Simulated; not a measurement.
## The perfect Ca wire of staggered 6-rings about a central row

Wanted: the relaxed geometry and the bands of the Ca wire of staggered 6-rings about a central row.

Program: an electronic-structure code. Level of theory: DFT PBE, plane waves, PAW; relaxation of a wire's period, in the first sound run; inputs show where later runs differ. Results are calculated unless marked as measured.

### Step 1. The structure

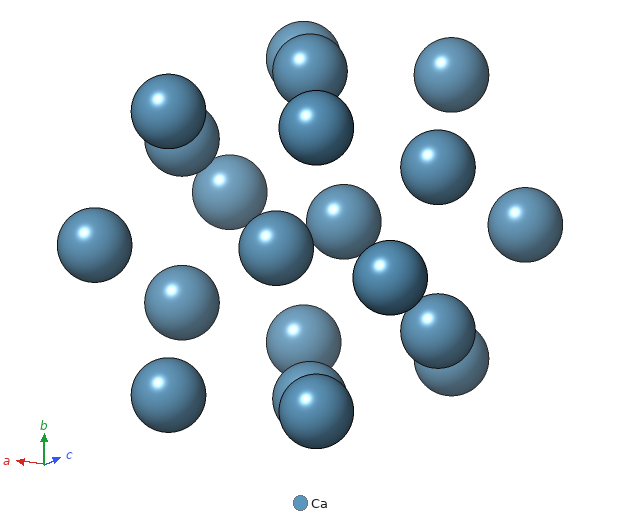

The starting structure, seen at a slant to the c axis (calcium blue). Some periodic images of atoms are drawn too.

The cell holds 14 atoms: 14 Ca. Cell: a = 14.578 Å, b = 14.578 Å, c = 6.689 Å, α = 90.0°, β = 90.0°, γ = 90.0°. Vacuum lies along a and b. The structure's axis is c.

Structure file:

```cif
data_structure
_symmetry_space_group_name_H-M 'P 1'
_symmetry_Int_Tables_number 1
_cell_length_a 14.5780
_cell_length_b 14.5780
_cell_length_c 6.6892
_cell_angle_alpha 90.000
_cell_angle_beta 90.000
_cell_angle_gamma 90.000
_cell_volume 1421.58
loop_
_atom_site_label
_atom_site_type_symbol
_atom_site_fract_x
_atom_site_fract_y
_atom_site_fract_z
_atom_site_occupancy
Ca1 Ca 0.23323 0.50001 0.00000 1
Ca2 Ca 0.36662 0.73104 0.00000 1
Ca3 Ca 0.36662 0.26897 0.00000 1
Ca4 Ca 0.63339 0.73104 0.00000 1
Ca5 Ca 0.63339 0.26897 0.00000 1
Ca6 Ca 0.76678 0.50001 0.00000 1
Ca7 Ca 0.50001 0.50001 0.25000 1
Ca8 Ca 0.26897 0.63339 0.50000 1
Ca9 Ca 0.26897 0.36662 0.50000 1
Ca10 Ca 0.50001 0.76678 0.50000 1
Ca11 Ca 0.50001 0.23323 0.50000 1
Ca12 Ca 0.73104 0.63339 0.50000 1
Ca13 Ca 0.73104 0.36662 0.50000 1
Ca14 Ca 0.50001 0.50001 0.75000 1
```

### Step 2. Relaxing the period

Band widths follow the bond lengths, so the wire is relaxed first. The atoms and the third cell vector are free; the box across stays fixed as vacuum. A Fermi-Dirac smearing is set since the result may be a metal. The pressure printed is a third of the stress's trace over the whole box, vacuum included; only the stress along the axis is relaxed.

File input.yaml:

```yaml
crystal:
  lattice:
    - [14.578, 0.0, 0.0]
    - [0.0, 14.578, 0.0]
    - [0.0, 0.0, 6.68923015]
  atoms:
    - { symbol: Ca, position: [0.233228152, 0.500005988, 0.0] }
    - { symbol: Ca, position: [0.36661707, 0.731042372, 0.0] }
    - { symbol: Ca, position: [0.36661707, 0.268969605, 0.0] }
    - { symbol: Ca, position: [0.633394906, 0.731042372, 0.0] }
    - { symbol: Ca, position: [0.633394906, 0.268969605, 0.0] }
    - { symbol: Ca, position: [0.766783824, 0.500005988, 0.0] }
    - { symbol: Ca, position: [0.500005988, 0.500005988, 0.25] }
    - { symbol: Ca, position: [0.268969605, 0.633394906, 0.5] }
    - { symbol: Ca, position: [0.268969605, 0.36661707, 0.5] }
    - { symbol: Ca, position: [0.500005988, 0.766783824, 0.5] }
    - { symbol: Ca, position: [0.500005988, 0.233228152, 0.5] }
    - { symbol: Ca, position: [0.731042372, 0.633394906, 0.5] }
    - { symbol: Ca, position: [0.731042372, 0.36661707, 0.5] }
    - { symbol: Ca, position: [0.500005988, 0.500005988, 0.75] }
kpoints:
  mp_grid: { grid: [1, 1, 12] }
scf:
  occupations: { method: fermi_dirac, width: 0.05 }
hamiltonian:
  xc: pbe
relax:
  cell: { fix: [a, b, alpha, beta, gamma] }
  max_steps: 60
```

Command:

```console
$ dft run input.yaml --threads 8 --pin off --max-ram 16384MiB --backend cpu --events-out ev --progress --plain --runs-dir out
```

Numbers of over 12 decimals in the logs are rounded to 6 here.

Log:

```text
Engine: dft, aarch64-unknown-linux-gnu
Pseudopotentials: kind: paw
Pseudopotential: Ca, paw, valence charge 10, recommended cutoff 420 eV (normal), Ca.paw
Functional definition: PBE
  parameter kappa = 0.804
  parameter beta = 0.066725
  exchange = pbe_x(kappa = kappa, mu = beta*pi^2/3)
  correlation = pbe_c(beta = beta)
Crystal: 14 atoms, lattice volume = 1421.582 Å³
Basis set: ecut = 420 eV, 27747 PW (Γ), exchange–correlation on 200×200×90 points (8 copies of the dense FFT grid, shifted against one another)
Bands: 84, of which v1, the nominal top of the filled ones, is band 70 counted from 1 (69 counted from 0)
Symmetry: 16 space group operations
Space group: P42/mmc (ITA 131), of the structure as read, at distance tolerance 1.1e-4 Å
k-points: 7 of 12
Non-local potential: Ca, projectors of the file, l = 0: 3, l = 1: 2, l = 2: 2
PAW form: soft (Blöchl's): semilocal exchange-correlation on the pseudo side does not see the compensation charge
PAW one-centre angular grid: Ca, 110 points (default); XC on 64 Gauss nodes
Initial density: superposition of atomic densities (neutral atoms: chi_scale 0, normalization atom), corrected by the library's trained network
Initial wavefunctions: pseudopotential atomic-orbital guess
Functional: x = pbe(κ = 0.804, μ = 0.219515), c = pbe(β = 0.066725)
SCF iter   1: F=—  HF=-25429.120918 eV  |F-HF|=—  |Δ(HF+E_count)|=         —  Δρ=2.87e-3  dr2=2.26e0  ethr=1.77e-3  ⟨swp⟩=15.6  Hψ=3476  notcnv=0
preconditioner: auto → LDOS  [metal: Δε(μ)=0.020 eV  Ē_g=1.713 eV  σ=0.050 eV  W_gap=0.10  n_scr=150 (ndim 8)  ℏωp=5.2 eV  f_vac=0.419  D(μ)=21.92/eV (n_scr^D=118)  β→1.0]
SCF iter   2: F=—  HF=-25428.911706 eV  |F-HF|=—  |Δ(HF+E_count)|=   2.09e-1  Δρ=1.48e-3  dr2=4.88e-2  ethr=1.61e-3  ⟨swp⟩=4.3  Hψ=877  notcnv=0
SCF iter   3: F=—  HF=-25428.931626 eV  |F-HF|=—  |Δ(HF+E_count)|=   1.99e-2  Δρ=1.05e-3  dr2=5.79e-2  ethr=3.49e-5  ⟨swp⟩=3.7  Hψ=1198  notcnv=0
SCF iter   4: F=—  HF=-25428.925225 eV  |F-HF|=—  |Δ(HF+E_count)|=   6.40e-3  Δρ=3.21e-4  dr2=3.08e-3  ethr=3.49e-5  ⟨swp⟩=2.1  Hψ=1067  notcnv=0
SCF iter   5: F=—  HF=-25428.925278 eV  |F-HF|=—  |Δ(HF+E_count)|=   5.33e-5  Δρ=1.38e-4  dr2=3.58e-4  ethr=2.20e-6  ⟨swp⟩=2.9  Hψ=1023  notcnv=0
SCF iter   6: F=—  HF=-25428.925336 eV  |F-HF|=—  |Δ(HF+E_count)|=   5.73e-5  Δρ=4.10e-5  dr2=4.47e-5  ethr=2.55e-7  ⟨swp⟩=2.9  Hψ=1086  notcnv=0
SCF iter   7: F=—  HF=-25428.924235 eV  |F-HF|=—  |Δ(HF+E_count)|=   1.10e-3  Δρ=8.26e-6  dr2=1.71e-6  ethr=3.19e-8  ⟨swp⟩=2.7  Hψ=1085  notcnv=0
SCF iter   8: F=—  HF=-25428.924236 eV  |F-HF|=—  |Δ(HF+E_count)|=   7.49e-7  Δρ=2.59e-6  dr2=1.30e-7  ethr=1.22e-9  ⟨swp⟩=3.0  Hψ=1085  notcnv=0
SCF iter   9: F=-25428.924236 eV  HF=-25428.924236 eV  |F-HF|=7.80e-9  |Δ(HF+E_count)|=   1.34e-7  Δρ=8.66e-7  dr2=2.22e-8  ethr=7.14e-11  ⟨swp⟩=6.1  Hψ=1818  notcnv=0
SCF 1 converged in 9 iterations: F = -25428.924236 eV  dr2 = 2.22e-8
  greatest PAW one-centre occupation: 0.996 electrons in one spin orbital (limit 2), on the Ca atom at site 12 (counted from 0), in its partial waves of l = 0
relax step   1: F+E_penalty+E_count = -25428.92423590 eV  Δ(F+E_penalty+E_count) = +0.000e0 eV  max|allowed force component| = 2.425e-1 eV/Å  Δτ_max = 0.0000 Å  P = -0.379 GPa  Ω = 1421.582 Å³  fix = [a, b, alpha, beta, gamma]  reactions: a -0.642, b -0.642 GPa  (9 SCF iters, dr2 threshold 1.00e-7 eV, accepted)
Crystal: 14 atoms, lattice volume = 1435.631 Å³
Basis set: ecut = 420 eV, 28075 PW (Γ), exchange–correlation on 200×200×90 points (8 copies of the dense FFT grid, shifted against one another)
Initial density: handed on by an earlier stage of this run
Initial wavefunctions: those handed on with the density
iter 1 solved again at ethr=2.00e-4 eV; its pass at ethr=3.10e-3 eV (dr2=2.80e-1 eV) is discarded
SCF iter   1: F=—  HF=-25429.170694 eV  |F-HF|=—  |Δ(HF+E_count)|=         —  Δρ=1.89e-3  dr2=3.48e-1  ethr=2.00e-4  ⟨swp⟩=1.9  Hψ=2976  notcnv=0
eigensolver tolerance schedule calibrated: the retry pair's looser diagonalisation under-reported the residual by θ = 0.19 (0.16/decade); ethr = c·dr2/N_el runs at the constant in force after the calibration composes with the one it found (an armed cap, an earlier calibration), c = 3.8e-2
preconditioner: auto → LDOS  [metal: Δε(μ)=0.028 eV  Ē_g=1.752 eV  σ=0.050 eV  W_gap=0.14  n_scr=150 (ndim 8)  ℏωp=5.2 eV  f_vac=0.441  D(μ)=20.46/eV (n_scr^D=102)  β→1.0]
SCF iter   2: F=—  HF=-25429.144983 eV  |F-HF|=—  |Δ(HF+E_count)|=   2.57e-2  Δρ=1.13e-3  dr2=3.36e-2  ethr=9.33e-5  ⟨swp⟩=2.9  Hψ=1125  notcnv=0
SCF iter   3: F=—  HF=-25429.140233 eV  |F-HF|=—  |Δ(HF+E_count)|=   4.75e-3  Δρ=4.74e-4  dr2=9.92e-3  ethr=9.02e-6  ⟨swp⟩=2.3  Hψ=1135  notcnv=0
SCF iter   4: F=—  HF=-25429.139596 eV  |F-HF|=—  |Δ(HF+E_count)|=   6.37e-4  Δρ=1.55e-4  dr2=1.86e-3  ethr=2.66e-6  ⟨swp⟩=2.0  Hψ=985  notcnv=0
SCF iter   5: F=—  HF=-25429.138725 eV  |F-HF|=—  |Δ(HF+E_count)|=   8.71e-4  Δρ=5.84e-5  dr2=1.14e-4  ethr=4.99e-7  ⟨swp⟩=2.6  Hψ=716  notcnv=0
SCF iter   6: F=—  HF=-25429.138608 eV  |F-HF|=—  |Δ(HF+E_count)|=   1.18e-4  Δρ=1.54e-5  dr2=5.62e-6  ethr=3.06e-8  ⟨swp⟩=3.1  Hψ=1165  notcnv=0
SCF iter   7: F=-25429.138612 eV  HF=-25429.138612 eV  |F-HF|=2.63e-8  |Δ(HF+E_count)|=   3.91e-6  Δρ=3.78e-6  dr2=3.29e-7  ethr=3.76e-10  ⟨swp⟩=6.9  Hψ=1938  notcnv=0
SCF 2 converged in 7 iterations: F = -25429.138612 eV  dr2 = 3.29e-7
  greatest PAW one-centre occupation: 0.996 electrons in one spin orbital (limit 2), on the Ca atom at site 4 (counted from 0), in its partial waves of l = 0
relax step   2: F+E_penalty+E_count = -25429.13861171 eV  Δ(F+E_penalty+E_count) = -2.144e-1 eV  max|allowed force component| = 1.308e-1 eV/Å  Δτ_max = 0.1054 Å  P = -0.210 GPa  Ω = 1435.631 Å³  energy of the carried Pulay correction = -2.369e-4 eV  fix = [a, b, alpha, beta, gamma]  reactions: a -0.345, b -0.345 GPa  (7 SCF iters, dr2 threshold 1.40e-6 eV, accepted)
Crystal: 14 atoms, lattice volume = 1449.074 Å³
Basis set: ecut = 420 eV, 28339 PW (Γ), exchange–correlation on 200×200×90 points (8 copies of the dense FFT grid, shifted against one another)
iter 1 solved again at ethr=3.48e-4 eV; its pass at ethr=3.10e-3 eV (dr2=4.87e-1 eV) is discarded
SCF iter   1: F=—  HF=-25429.252771 eV  |F-HF|=—  |Δ(HF+E_count)|=         —  Δρ=2.18e-3  dr2=5.29e-1  ethr=3.48e-4  ⟨swp⟩=1.1  Hψ=2978  notcnv=0
preconditioner: auto → LDOS  [metal: Δε(μ)=0.028 eV  Ē_g=1.763 eV  σ=0.050 eV  W_gap=0.14  n_scr=152 (ndim 8)  ℏωp=5.2 eV  f_vac=0.459  D(μ)=22.33/eV (n_scr^D=118)  β→1.0]
SCF iter   2: F=—  HF=-25429.211510 eV  |F-HF|=—  |Δ(HF+E_count)|=   4.13e-2  Δρ=1.33e-3  dr2=4.71e-2  ethr=3.48e-4  ⟨swp⟩=4.1  Hψ=1108  notcnv=0  defer=1
SCF iter   3: F=—  HF=-25429.205700 eV  |F-HF|=—  |Δ(HF+E_count)|=   5.81e-3  Δρ=5.90e-4  dr2=1.54e-2  ethr=3.37e-5  ⟨swp⟩=2.0  Hψ=1078  notcnv=0
SCF iter   4: F=—  HF=-25429.204565 eV  |F-HF|=—  |Δ(HF+E_count)|=   1.13e-3  Δρ=1.96e-4  dr2=3.21e-3  ethr=1.10e-5  ⟨swp⟩=2.4  Hψ=993  notcnv=0
SCF iter   5: F=—  HF=-25429.204704 eV  |F-HF|=—  |Δ(HF+E_count)|=   1.39e-4  Δρ=6.95e-5  dr2=1.65e-4  ethr=2.29e-6  ⟨swp⟩=2.0  Hψ=675  notcnv=0
SCF iter   6: F=—  HF=-25429.203577 eV  |F-HF|=—  |Δ(HF+E_count)|=   1.13e-3  Δρ=1.99e-5  dr2=8.45e-6  ethr=1.18e-7  ⟨swp⟩=3.0  Hψ=1058  notcnv=0
SCF iter   7: F=-25429.203582 eV  HF=-25429.203582 eV  |F-HF|=1.15e-7  |Δ(HF+E_count)|=   5.21e-6  Δρ=4.64e-6  dr2=4.09e-7  ethr=7.64e-10  ⟨swp⟩=7.4  Hψ=2006  notcnv=0
SCF 3 converged in 7 iterations: F = -25429.203582 eV  dr2 = 4.09e-7
  greatest PAW one-centre occupation: 0.996 electrons in one spin orbital (limit 2), on the Ca atom at site 10 (counted from 0), in its partial waves of l = 0
relax step   3: F+E_penalty+E_count = -25429.20358247 eV  Δ(F+E_penalty+E_count) = -6.497e-2 eV  max|allowed force component| = 2.745e-2 eV/Å  Δτ_max = 0.1203 Å  P = +0.019 GPa  Ω = 1449.074 Å³  energy of the carried Pulay correction = -4.614e-4 eV  fix = [a, b, alpha, beta, gamma]  reactions: a +0.026, b +0.026 GPa  (7 SCF iters, dr2 threshold 1.07e-6 eV, accepted)
[...]
relax step   4: F+E_penalty+E_count = -25429.20657577 eV  Δ(F+E_penalty+E_count) = -2.993e-3 eV  max|allowed force component| = 3.287e-3 eV/Å  Δτ_max = 0.0201 Å  P = -0.030 GPa  Ω = 1447.569 Å³  energy of the carried Pulay correction = -4.364e-4 eV  fix = [a, b, alpha, beta, gamma]  reactions: a -0.047, b -0.047 GPa  (7 SCF iters, dr2 threshold 4.71e-8 eV, accepted)
Basis set: ecut = 420 eV, 28291 PW (Γ), exchange–correlation on 200×200×96 points (8 copies of the dense FFT grid, shifted against one another)
Initial wavefunctions: pseudopotential atomic-orbital guess (no wavefunctions were taken with the density)
iter 1 solved again at ethr=5.58e-6 eV; its pass at ethr=3.10e-3 eV (dr2=7.81e-3 eV) is discarded
SCF iter   1: F=—  HF=-25429.208068 eV  |F-HF|=—  |Δ(HF+E_count)|=         —  Δρ=1.30e-5  dr2=4.81e-7  ethr=5.58e-6  ⟨swp⟩=6.9  Hψ=5222  notcnv=0
eigensolver tolerance schedule: the retry pair's looser diagonalisation over-reported the residual by 16219.79 of it (diagonalisation noise at an unbounded share of the residual, at the tolerance the schedule requests for it); recorded, not acted on — ethr = c·dr2/N_el stays at c = 1.0e-1
preconditioner: auto → LDOS  [metal: Δε(μ)=0.028 eV  Ē_g=1.753 eV  σ=0.050 eV  W_gap=0.14  n_scr=152 (ndim 8)  ℏωp=5.2 eV  f_vac=0.451  D(μ)=20.98/eV (n_scr^D=102)  β→1.0]
SCF iter   2: F=—  HF=-25429.206983 eV  |F-HF|=—  |Δ(HF+E_count)|=   1.08e-3  Δρ=3.13e-6  dr2=2.40e-7  ethr=3.44e-10  ⟨swp⟩=6.3  Hψ=1879  notcnv=0
SCF iter   3: F=—  HF=-25429.206983 eV  |F-HF|=—  |Δ(HF+E_count)|=   1.73e-7  Δρ=8.18e-7  dr2=9.22e-9  ethr=1.72e-10  ⟨swp⟩=2.3  Hψ=999  notcnv=0
SCF iter   4: F=—  HF=-25429.206983 eV  |F-HF|=—  |Δ(HF+E_count)|=   1.16e-7  Δρ=3.52e-7  dr2=2.48e-9  ethr=6.58e-12  ⟨swp⟩=3.0  Hψ=1066  notcnv=0
SCF iter   5: F=—  HF=-25429.206983 eV  |F-HF|=—  |Δ(HF+E_count)|=   1.46e-9  Δρ=1.34e-7  dr2=8.33e-10  ethr=1.77e-12  ⟨swp⟩=2.0  Hψ=988  notcnv=0
SCF iter   6: F=-25429.206983 eV  HF=-25429.206983 eV  |F-HF|=3.64e-11  |Δ(HF+E_count)|=  1.46e-11  Δρ=5.96e-8  dr2=1.11e-10  ethr=1.00e-12  ⟨swp⟩=4.9  Hψ=1931  notcnv=0
SCF 5 converged in 6 iterations: F = -25429.206983 eV  dr2 = 1.11e-10
relax step   5: F+E_penalty+E_count = -25429.20698339 eV  Δ(F+E_penalty+E_count) = -4.076e-4 eV  max|allowed force component| = 3.290e-3 eV/Å  Δτ_max = 0.0000 Å  P = -0.030 GPa  Ω = 1447.569 Å³  fix = [a, b, alpha, beta, gamma]  reactions: a -0.047, b -0.047 GPa  stress off target by 3.75e-3 GPa on what of the cell is left free  SCF on the basis re-selected at this cell (its energy is not comparable with the rows above)  (6 SCF iters)
basis re-selected at this cell: Δ(F+E_penalty+E_count) = -4.076e-4 eV, ΔP = -0.000 GPa vs the last step (what re-selecting the basis moved, of the pressure what is left beyond the Pulay correction that the steps carried, after the strain that the cell walked since its last selection, with what the two solves' SCF thresholds leave and, on support functions, any second-order correction that the steps lacked; it is no measure of the basis error at this ecutwfc). The dense FFT grid was sized anew with the basis: this SCF ran on 100×100×48 points, the steps before it on 100×100×45, so part of this shift can come from that change (see relax.cell in the input reference). [rest of the remark cut]
SCF converged after 6 iterations
Free energy (F): -25429.206983 eV
Harris-Foulkes:  -25429.206983 eV  (|F-HF|=3.64e-11)
Internal energy: -25429.041122 eV  (E = F + TS)
E sigma→0 (E₀):  -25429.124053 eV
Entropy (-TS):   -0.165861 eV (-11.847 meV/atom)
Fermi energy:    0.570738 eV
--- Per-component energies (eV) ---
  E_band       = -3112.818735
  E_kinetic    = 3848.783405
  E_local      = -28552.124163  (includes V_loc(G=0)·N_el)
  E_nonlocal   = 892.467056
  E_hartree    = 11980.713974
  E_xc         = -1894.628242
  E_vxc        = -2360.798297  (∫ρ·V_xc dr)
  E_paw        = -12015.132878  (= ΣΔE_a)
  E_vpaw       = -902.575590  (= ΣTr[D̂ρ^β])
  E_aug_tail   = -0.000085  (compensation charges beyond the density's cutoff)
  E_ewald      = 310.879811
  E_smearing   = -0.165861  (= −TS)
  E_closure    = 0.000000  (closes the sum)
  Σ components = -25429.206983   (vs F -25429.206983, Δ=0.00e0)
--- Forces (eV/Å), atoms counted from 1 ---
  atom   1  Ca     0.00328950     0.00000000     0.00000000
  atom   2  Ca     0.00006324    -0.00122992     0.00000000
  atom   3  Ca     0.00006324     0.00122992     0.00000000
  atom   4  Ca    -0.00006324    -0.00122992     0.00000000
  atom   5  Ca    -0.00006324     0.00122992     0.00000000
  atom   6  Ca    -0.00328950     0.00000000     0.00000000
  atom   7  Ca    -0.00000000     0.00000000     0.00000000
  atom   8  Ca     0.00122992    -0.00006324     0.00000000
  atom   9  Ca     0.00122992     0.00006324     0.00000000
  atom  10  Ca     0.00000000    -0.00328950     0.00000000
  atom  11  Ca     0.00000000     0.00328950     0.00000000
  atom  12  Ca    -0.00122992    -0.00006324     0.00000000
  atom  13  Ca    -0.00122992     0.00006324     0.00000000
  atom  14  Ca    -0.00000000     0.00000000    -0.00000000
  max |Σ_I F_I| component: 4.34e-19 eV/Å
--- Stress (GPa, compression-positive) ---
       -0.046968       0.000000       0.000000
        0.000000      -0.046968       0.000000
        0.000000       0.000000       0.003752
  P = ⅓ Tr σ = -0.0301 GPa (-0.301 kbar)
--- Relaxed structure (4 steps of the walk, 4 accepted, 1 SCFs on fresh bases) ---
  F+E_penalty+E_count = -25429.20698339 eV   max|allowed force component| = 3.290e-3 eV/Å   (the final SCF, on the basis selected at the relaxed cell)
  cell:  # Å, volume = 1447.5688 Å³
    - [14.578, 0.0, 0.0]
    - [0.0, 14.578, 0.0]
    - [0.0, 0.0, 6.811509]
  atoms:
    - { symbol: Ca, position: [0.247330, 0.5, 0.0] }
    - { symbol: Ca, position: [0.372690, 0.720564, 0.0] }
    - { symbol: Ca, position: [0.372690, 0.279436, 0.0] }
    - { symbol: Ca, position: [0.627310, 0.720564, 0.0] }
    - { symbol: Ca, position: [0.627310, 0.279436, 0.0] }
    - { symbol: Ca, position: [0.752670, 0.5, 0.0] }
    - { symbol: Ca, position: [0.5, 0.5, 0.25] }
    - { symbol: Ca, position: [0.279436, 0.627310, 0.5] }
    - { symbol: Ca, position: [0.279436, 0.372690, 0.5] }
    - { symbol: Ca, position: [0.5, 0.752670, 0.5] }
    - { symbol: Ca, position: [0.5, 0.247330, 0.5] }
    - { symbol: Ca, position: [0.720564, 0.627310, 0.5] }
    - { symbol: Ca, position: [0.720564, 0.372690, 0.5] }
    - { symbol: Ca, position: [0.5, 0.5, 0.75] }
```

Elapsed: 69 s, on 8 threads of Arm Neoverse N1, shared host; peak memory 3.8 GiB.

The steps of the relaxation:

| step | energy less that of the first step (eV) | largest force component (eV/Å) | pressure (GPa) | volume (Å³) |
| --- | --- | --- | --- | --- |
| 1 | 0.0000 | 0.2425 | -0.38 | 1421.58 |
| 2 | -0.2144 | 0.1308 | -0.21 | 1435.63 |
| 3 | -0.2793 | 0.0274 | 0.02 | 1449.07 |
| 4 | -0.2823 | 0.0033 | -0.03 | 1447.57 |
| 5* | -0.2827 | 0.0033 | -0.03 | 1447.57 |

Relaxation steps marked * repeat the geometry before them on a plane-wave basis chosen anew for their cell, so energy and pressure can jump there.

Forces are held to the 16 operations that the run works with; a distortion that breaks them can't arise in this run.

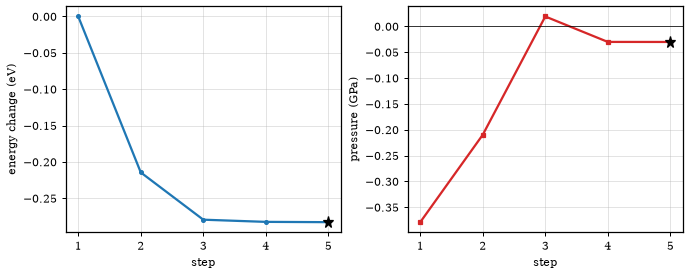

Energy and pressure along the relaxation. Stars mark steps on a basis chosen anew.

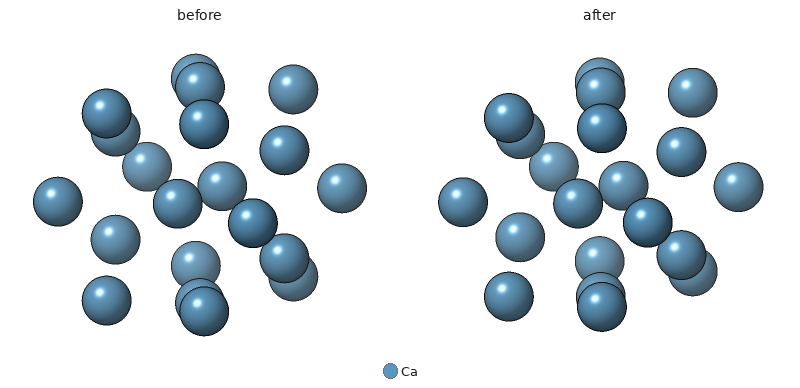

Before and after, at one scale.

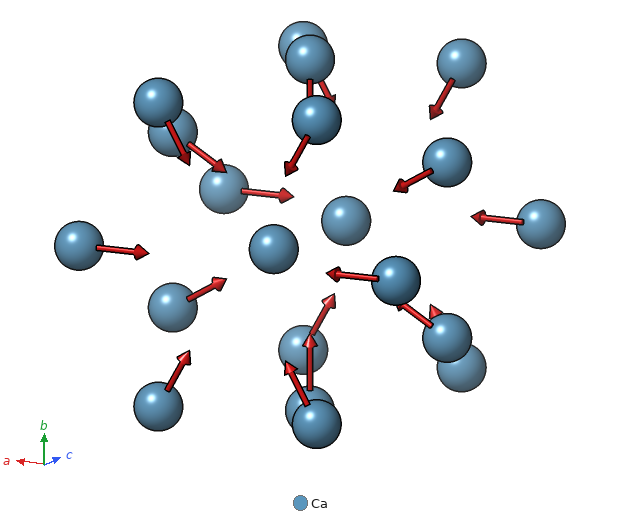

Displacements in the relaxation, exaggerated, measured against the changing cell; the longest in the cell stands for 0.21 Å. Some periodic images of atoms are drawn too.

```
cell as run  before  after  change
      c (Å)   6.689  6.812  +1.8 %
```

The atoms that moved most (Å, along periodic axes as changes of fractional coordinates times the final cell, across vacuum about the mean position):

```csv
atom,dx,dy,dz,length
Ca1,0.206,0.000,0.000,0.206
Ca11,0.000,0.206,0.000,0.206
Ca10,0.000,-0.206,0.000,0.206
Ca6,-0.206,0.000,0.000,0.206
Ca13,-0.153,0.089,0.000,0.177
Ca2,0.089,-0.153,0.000,0.177
Ca12,-0.153,-0.089,0.000,0.177
Ca4,-0.089,-0.153,0.000,0.177
```

This step gave:

```
energy at zero smearing    : -25429.1241 eV
cell length along the wire : 6.812 Å
```

The cell's length comes to 6.812 Å with spin left out.

(Part 1 of 3 ends here.)

[Logs are printed without paths, hosts, clocks, repeated set-up lines and the standing remarks that a program may print on its own settings, such as how far it seeks lower states.]

[Hosts, paths, dates, database ids (printed as entryN), source tags and the programs' standing remarks are cut or masked in the printed files.]
